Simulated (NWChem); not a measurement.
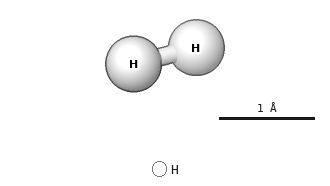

*The input geometry (ball-and-stick view, seen at a tilt).*

Bond lengths as drawn: H–H 0.75 Å.

## NMR shielding calculation, with input and output: H2

The run: NMR shielding calculation of H2. Method and program: B97-1/STO-3G, RKS (NWChem 7.3.0).

The geometry comes from this level: PBE0-D4/def2-TZVP.

### Input file
```
start h2
memory stack 880 mb heap 220 mb global 1100 mb
charge 0
geometry noautosym nocenter noautoz
  H        0.319300      -0.099200       0.165500
  H       -0.319300       0.099200      -0.165500
end
basis spherical
  * library STO-3G
end
dft
  xc becke97-1
  grid coarse
  convergence energy 1e-08
  mulliken
  noprint "final vectors analysis"
end
property
  shielding
end
task dft property
```

Launched with:
```bash
nwchem h2.nw > h2.out
```

### What the program printed
```
Northwest Computational Chemistry Package (NWChem) 7.3.0
             --------------------------------------------------------

           Job information
           ---------------

    nwchem branch   = 7.3.0
    use scalapack   = T
    input           = h2.nw
    prefix          = h2.
    data base       = ./h2.db
    status          = startup
    nproc           =        1

           Memory information
           ------------------

    heap     =     28835834 doubles =      220.0 Mbytes
    stack    =    115343359 doubles =      880.0 Mbytes
    global   =    144179200 doubles =     1100.0 Mbytes (distinct from heap & stack)
    total    =    288358393 doubles =     2200.0 Mbytes
    verify   = yes
    hardfail = no

           Directory information
           ---------------------

  0 permanent = .
  0 scratch   = .

                                NWChem Input Module
                                -------------------

 Scaling coordinates for geometry "geometry" by  1.889725989
 (inverse scale =  0.529177249)

                             Geometry "geometry" -> ""
                             -------------------------

 Output coordinates in angstroms (scale by  1.889725989 to convert to a.u.)

  No.       Tag          Charge          X              Y              Z
 ---- ---------------- ---------- -------------- -------------- --------------
    1 H                    1.0000     0.31930000    -0.09920000     0.16550000
    2 H                    1.0000    -0.31930000     0.09920000    -0.16550000

      Atomic Mass
      -----------

      H                  1.007825

 Effective nuclear repulsion energy (a.u.)       0.7092142924

            Nuclear Dipole moment (a.u.)
            ----------------------------
        X                 Y               Z
 ---------------- ---------------- ----------------
     0.0000000000     0.0000000000     0.0000000000

            XYZ format geometry
            -------------------
     2
 geometry
 H                     0.31930000    -0.09920000     0.16550000
 H                    -0.31930000     0.09920000    -0.16550000

 Summary of "ao basis" -> "" (spherical)
 ------------------------------------------------------------------------------
       Tag                 Description            Shells   Functions and Types
 ---------------- ------------------------------  ------  ---------------------
 *                           STO-3G                   on all atoms

                              NWChem Property Module
                              ----------------------

  itol2e modified to match energy
  convergence criterion.

                                 NWChem DFT Module
                                 -----------------

                      Basis "ao basis" -> "ao basis" (spherical)
                      -----
  [basis functions not shown]

 Summary of "ao basis" -> "ao basis" (spherical)
 ------------------------------------------------------------------------------
       Tag                 Description            Shells   Functions and Types
 ---------------- ------------------------------  ------  ---------------------
 H                           STO-3G                  1        1   1s

 Summary of "ao basis" -> "ao basis" (spherical)
 ------------------------------------------------------------------------------
       Tag                 Description            Shells   Functions and Types
 ---------------- ------------------------------  ------  ---------------------
 H                           STO-3G                  1        1   1s

  Caching 1-el integrals

            General Information
            -------------------
          SCF calculation type: DFT
          Wavefunction type:  closed shell.
          No. of atoms     :     2
          No. of electrons :     2
           Alpha electrons :     1
            Beta electrons :     1
          Charge           :     0
          Spin multiplicity:     1
          Use of symmetry is: off; symmetry adaption is: off
          Maximum number of iterations:  50
          AO basis - number of functions:     2
                     number of shells:     2
          Convergence on energy requested:  1.00D-08
          Convergence on density requested:  1.00D-05
          Convergence on gradient requested:  5.00D-04

              XC Information
              --------------
                  Becke 1997-1 Method XC Potential
                     Hartree-Fock (Exact) Exchange  0.210
                  Becke 1997-1 Exchange Functional  1.000
                Becke 1997-1 Correlation Potential  1.000

             Grid Information
             ----------------
          Grid used for XC integration:  fine
          Radial quadrature: Mura-Knowles
          Angular quadrature: Lebedev.
          Tag              B.-S. Rad. Rad. Pts. Rad. Cut. Ang. Pts.
          ---              ---------- --------- --------- ---------
          H                   0.35       60           5.0       590
          Grid pruning is: on
          Number of quadrature shells:   120
          Spatial weights used:  Erf1

          Convergence Information
          -----------------------
          Convergence aids based upon iterative change in
          total energy or number of iterations.
          Levelshifting, if invoked, occurs when the
          HOMO/LUMO gap drops below (HL_TOL):  1.00D-02
          DIIS, if invoked, will attempt to extrapolate
          using up to (NFOCK): 10 stored Fock matrices.

                    Damping( 0%)  Levelshifting(0.5)       DIIS
                  --------------- ------------------- ---------------
          dE  on:    start            ASAP                start
          dE off:    2 iters         50 iters            50 iters

      Screening Tolerance Information
      -------------------------------
          Density screening/tol_rho:  1.00D-11
          AO Gaussian exp screening on grid/accAOfunc:  18
          CD Gaussian exp screening on grid/accCDfunc:  20
          XC Gaussian exp screening on grid/accXCfunc:  20
          Schwarz screening/accCoul:  1.00D-09

      Superposition of Atomic Density Guess
      -------------------------------------

 Sum of atomic energies:          -0.93316370

      Non-variational initial energy
      ------------------------------

 Total energy =      -0.716534
 1-e energy   =      -2.233970
 2-e energy   =       0.808222
 HOMO         =      -0.495118
 LUMO         =       0.587877

   Time after variat. SCF:      0.1

     ---------------------------------------------
      Total Density - Mulliken Population Analysis
     ---------------------------------------------

    Atom       Charge   Shell Charges
 -----------   ------   -------------------------------------------------------
    1 H    1     1.00   1.00
    2 H    1     1.00   1.00
   Time prior to 1st pass:      0.1

 Grid_pts file          = ./h2.gridpts.0
 Record size in doubles =  12289        No. of grid_pts per rec  =   3070
 Max. records in memory =     27        Max. recs in file   = *********

           Memory utilization after 1st SCF pass:
           Heap Space remaining (MW):        0.00                  58
          Stack Space remaining (MW):      115.34           115343228

   convergence    iter        energy       DeltaE   RMS-Dens  Diis-err    time
 ---------------- ----- ----------------- --------- --------- ---------  ------
 d= 0,ls=0.0,diis     1     -1.1580854550 -1.87D+00  1.57D-09  3.99D-18     0.2
  Singularity in Pulay matrix. Error and Fock matrices removed.
 d= 0,ls=0.0,diis     2     -1.1580854550  1.78D-15  6.00D-10  5.79D-19     0.3

         Total DFT energy =       -1.158085454954
      One electron energy =       -2.499203106898
           Coulomb energy =        1.347166485488
    Exchange-Corr. energy =       -0.715263125932
 Nuclear repulsion energy =        0.709214292389

 Numeric. integr. density =        1.999999826093

     Total iterative time =      0.2s

     ---------------------------------------------
      Total Density - Mulliken Population Analysis
     ---------------------------------------------

    Atom       Charge   Shell Charges
 -----------   ------   -------------------------------------------------------
    1 H    1     1.00   1.00
    2 H    1     1.00   1.00

     -------------------------------------------
      Total Density - Lowdin Population Analysis
     -------------------------------------------

    Atom       Charge   Shell Charges
 -----------   ------   -------------------------------------------------------
    1 H    1     1.00   1.00
    2 H    1     1.00   1.00

 center of mass
 --------------
 x =   0.00000000 y =   0.00000000 z =   0.00000000

 moments of inertia (a.u.)
 ------------------
           0.267988533735           0.227993982714          -0.380373025597
           0.227993982714           0.931011083589           0.118174143875
          -0.380373025597           0.118174143875           0.804688713870

     Multipole analysis of the density
     ---------------------------------

     L   x y z        total         alpha         beta         nuclear
     -   - - -        -----         -----         ----         -------
     0   0 0 0     -0.000000     -1.000000     -1.000000      2.000000

     1   1 0 0      0.000000      0.000000      0.000000      0.000000
     1   0 1 0     -0.000000     -0.000000     -0.000000      0.000000
     1   0 0 1      0.000000      0.000000      0.000000      0.000000

     2   2 0 0     -1.142533     -0.935345     -0.935345      0.728158
     2   1 1 0     -0.072012      0.077106      0.077106     -0.226224
     2   1 0 1      0.120142     -0.128639     -0.128639      0.377420
     2   0 2 0     -1.351950     -0.711117     -0.711117      0.070283
     2   0 1 1     -0.037326      0.039966      0.039966     -0.117257
     2   0 0 2     -1.312051     -0.753838     -0.753838      0.195625

          -----------------------------------------
          Chemical Shielding Tensors (GIAO, in ppm)
          -----------------------------------------

                                NWChem CPHF Module
                                ------------------

  scftype          =     RHF
  nclosed          =        1
  nopen            =        0
  variables        =        1
  # of vectors     =        3
  tolerance        = 0.10D-03
  level shift      = 0.00D+00
  max iterations   =       50
  max subspace     =       30

 SCF residual:    2.4147793455626508E-009

Iterative solution of linear equations
  No. of variables        1
  No. of equations        3
  Maximum subspace       30
        Iterations       50
       Convergence  1.0D-04
        Start time      0.4

   iter   nsub   residual    time
   ----  ------  --------  ---------
     1      3    4.91D-17       0.5

 Wrote CPHF data to ./h2.shieldcphf

 Calc. par tensor-> nonrel
      Atom:    1  H
        Diamagnetic
     27.9083     -0.1311      0.2187
     -0.1311     27.5271     -0.0680
      0.2187     -0.0680     27.5997

        Paramagnetic
      0.0000      0.0000      0.0000
      0.0000      0.0000     -0.0000
      0.0000     -0.0000     -0.0000

        Total Shielding Tensor
     27.9083     -0.1311      0.2187
     -0.1311     27.5271     -0.0680
      0.2187     -0.0680     27.5997

           isotropic =      27.6784
          anisotropy =       0.5761

          Principal Components and Axis System
                 1           2           3
               28.0624     27.4863     27.4863

      1         0.8559      0.2361     -0.4602
      2        -0.2659      0.9640      0.0000
      3         0.4436      0.1224      0.8878

      Atom:    2  H
        Diamagnetic
     27.9083     -0.1311      0.2187
     -0.1311     27.5271     -0.0680
      0.2187     -0.0680     27.5997

        Paramagnetic
     -0.0000     -0.0000     -0.0000
     -0.0000     -0.0000     -0.0000
     -0.0000     -0.0000      0.0000

        Total Shielding Tensor
     27.9083     -0.1311      0.2187
     -0.1311     27.5271     -0.0680
      0.2187     -0.0680     27.5997

           isotropic =      27.6784
          anisotropy =       0.5761

          Principal Components and Axis System
                 1           2           3
               28.0624     27.4863     27.4863

      1         0.8559     -0.4727      0.2098
      2        -0.2659     -0.0542      0.9625
      3         0.4436      0.8795      0.1721

 Task  times  cpu:        0.4s     wall:        0.4s
 Total times  cpu:        0.5s     wall:        0.5s
```

### Summary

| quantity | value |
| --- | --- |
| outcome | converged |
| total energy | −1.158085 hartree |
| basis functions | 2 |
| dipole moment | 0.00 D |
| isotropic shielding, H | 27.7 ppm |
| hardware | 1 thread of AMD EPYC (Zen 3), 24 GiB of memory available, shared host |
| wall time | 1.1 s |
| peak memory | 0.14 GiB |
